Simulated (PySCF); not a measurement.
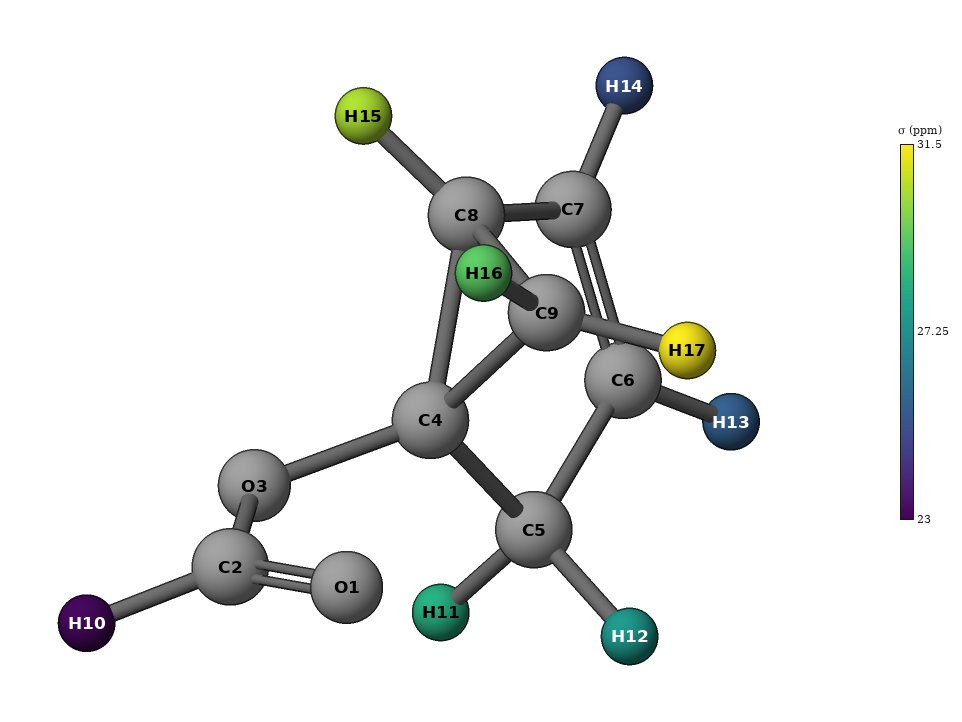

Atoms are coloured by their isotropic NMR shieldings (H only, the others grey). Geometry: a frame of a GFN2-xTB molecular-dynamics simulation, not a minimum. Properties computed with GIAO PBE0/pcSseg-1 NMR shielding, non-relativistic, gas phase (PySCF 2.14.0).

List the isotropic NMR shieldings of the H atoms.

| atom | σ (ppm) |
| --- | --- |
| H10 | 23.17 |
| H11 | 28.30 |
| H12 | 27.51 |
| H13 | 25.57 |
| H14 | 25.17 |
| H15 | 30.43 |
| H16 | 29.35 |
| H17 | 31.37 |

Time and hardware: the PBE0/pcSseg-1 NMR shielding run behind this (17 atoms in its input) needed 77 s of wall time on one thread (processor not recorded).
